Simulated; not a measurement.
## Two runs on CH$_{2}$O

System: CH$_{2}$O.
Method of the first run: RKS PBE0-D4/def2-SVPD.

Text and figures count atoms from 1; the logs count them from 0 in places.

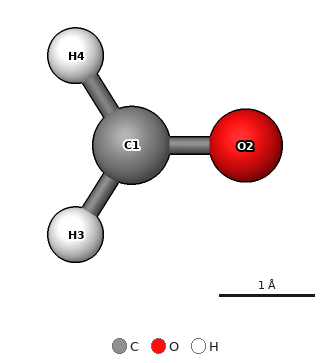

**Figure 1.** The structure (ball-and-stick view, seen at a tilt; atoms are numbered from 1 in the order of the input).

### Input, the first run
```yaml
crystal:
  periodic: [false, false, false]
  atoms:
    - { symbol: C, position_ang: [-0.010138, -0.037776, -1.533006] }
    - { symbol: O, position_ang: [0.742993, -0.933577, -1.251612] }
    - { symbol: H, position_ang: [-1.102894, -0.203233, -1.665471] }
    - { symbol: H, position_ang: [0.346147, 1.002732, -1.704592] }
basis:
  gaussian: { orbitals: def2-SVPD }
hamiltonian:
  xc: pbe0
  dispersion: d4
output:
  forces: true
```

Launched with:
```bash
dft run input.yaml --threads 1 --pin off --max-ram 2560MiB --backend cpu --events-out ev --progress --plain --runs-dir out
```

Hardware: 1 thread of Arm Neoverse V1, 24 GiB of memory available, shared host.

### Output (the first run)
```
Engine: dft, aarch64-unknown-linux-gnu
Functional definition: PBE0
  parameter a = 0.25
  parameter kappa = 0.804
  parameter beta = 0.06672455060314922
  exchange = (1 - a)*pbe_x(kappa = kappa, mu = beta*pi^2/3) + a*exact_x
  correlation = pbe_c(beta = beta)
482 factors; their error is unknown
mean field evaluation 1: about -3107.2853 eV, gradient 3.8e1 eV
mean field evaluation 2: about -3099.8276 eV, gradient 7.3e1 eV
mean field evaluation 4: about -3110.0805 eV, gradient 2.0e0 eV
mean field evaluation 8: about -3110.0848 eV, gradient 2.8e-2 eV
mean field -3110.08476166 eV, -114.2935068997 hartree, gradient 4.5e-5 eV, S^2 0.000000; 0 other end points of the search recorded, 0 dependent functions left out
the calculation of the forces begins
reference -3110.08478599 eV, -114.2935077940 hartree; 8, 8 occupied and 51, 51 virtual orbitals, 482 factors
Total energy: -3110.10440750 eV, -114.2942288713 hartree
Atom 0 at    -0.010138    -0.037776    -1.533006 Å, force     0.319540    -0.385297    -0.041638 eV/Å
Atom 1 at     0.742993    -0.933577    -1.251612 Å, force    -0.292113     0.349177    -0.055911 eV/Å
Atom 2 at    -1.102894    -0.203233    -1.665471 Å, force    -0.081675    -0.038501     0.050609 eV/Å
Atom 3 at     0.346147     1.002732    -1.704592 Å, force     0.054248     0.074621     0.046940 eV/Å
Dipole moment:    -0.316329     0.376170    -0.120795 e Å
```

The input of the second run differs as follows (lines with − go, lines with + come):
```diff
-    - { symbol: C, position_ang: [-0.010138, -0.037776, -1.533006] }
-    - { symbol: O, position_ang: [0.742993, -0.933577, -1.251612] }
-    - { symbol: H, position_ang: [-1.102894, -0.203233, -1.665471] }
-    - { symbol: H, position_ang: [0.346147, 1.002732, -1.704592] }
+    - { symbol: C, position_ang: [0.011927, 0.03604, 1.545156] }
+    - { symbol: O, position_ang: [-0.632526, 0.788164, 0.863823] }
+    - { symbol: H, position_ang: [0.655145, -0.751815, 1.089733] }
+    - { symbol: H, position_ang: [-0.010655, 0.099565, 2.656071] }
```

Predict how the results change.

With the same method and basis, the second run lies 0.01 kcal/mol lower. The largest force goes from 0.502 to 0.461 eV/Å.

### Output (the second run)
```
Engine: dft, aarch64-unknown-linux-gnu
Functional definition: PBE0
  parameter a = 0.25
  parameter kappa = 0.804
  parameter beta = 0.06672455060314922
  exchange = (1 - a)*pbe_x(kappa = kappa, mu = beta*pi^2/3) + a*exact_x
  correlation = pbe_c(beta = beta)
482 factors; their error is unknown
mean field evaluation 1: about -3107.2675 eV, gradient 3.8e1 eV
mean field evaluation 2: about -3099.8233 eV, gradient 7.3e1 eV
mean field evaluation 4: about -3110.0808 eV, gradient 2.1e0 eV
mean field evaluation 8: about -3110.0852 eV, gradient 2.8e-2 eV
mean field -3110.08524189 eV, -114.2935245478 hartree, gradient 3.4e-5 eV, S^2 0.000000; 0 other end points of the search recorded, 0 dependent functions left out
the calculation of the forces begins
reference -3110.08526621 eV, -114.2935254416 hartree; 8, 8 occupied and 51, 51 virtual orbitals, 482 factors
Total energy: -3110.10487810 eV, -114.2942461653 hartree
Atom 0 at     0.011927     0.036040     1.545156 Å, force    -0.236488     0.274889    -0.283855 eV/Å
Atom 1 at    -0.632526     0.788164     0.863823 Å, force     0.134164    -0.156803     0.134955 eV/Å
Atom 2 at     0.655145    -0.751815     1.089733 Å, force     0.041917    -0.048062     0.070506 eV/Å
Atom 3 at    -0.010655     0.099565     2.656071 Å, force     0.060408    -0.070024     0.078393 eV/Å
Dipole moment:     0.269790    -0.314853     0.285490 e Å
```

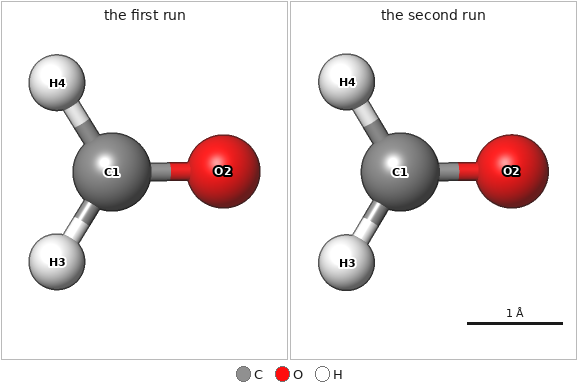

**Figure 2.** The two input geometries at one scale (ball-and-stick view, seen at a tilt). The largest moves after the best rigid fit, 0.011 Å, are those of H3 and H4. Largest moves by element: H 0.011 Å, C 0.009 Å, O 0.008 Å.

### The two runs side by side

```tsv
quantity	the first run	the second run
outcome	converged	converged
total energy (hartree)	−114.294229	−114.294246
largest force (eV/Å)	0.502	0.461
basis functions	59	59
wall time (shared host)	0.68 s	0.64 s
```
